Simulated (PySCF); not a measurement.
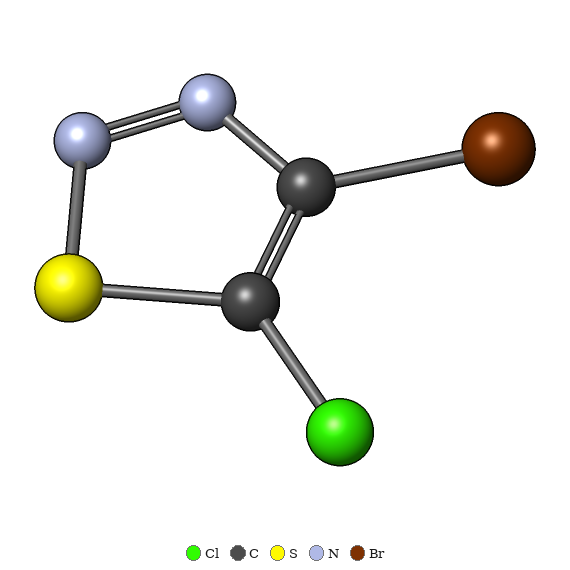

Computed geometry: GFN2-xTB optimisation. No frequency run is at hand to confirm it as a minimum. Level of theory: B3LYP/def2-SVPD, gas phase (PySCF 2.14.0). Excitations: vertical, linear response.

Question: Give the brightest of the 8 lowest singlets at this level.

Answer: 5.75 eV.

Question: Estimate the mean static polarisability.

Answer: 89.3 bohr³.

Question: Give the dipole moment at this level.

Answer: 2.52 D.

Question: Give the LUMO energy (Kohn–Sham orbital) at this level.

Answer: −2.47 eV.

The geometry is semi-empirical. Around Br such bond lengths and angles can be off by a tenth of an ångström or more and by several degrees, and values that hang on the shape move with them.

The TDDFT B3LYP/def2-SVPD run behind this (7 atoms in its input) took 22 s on one thread (processor not recorded).
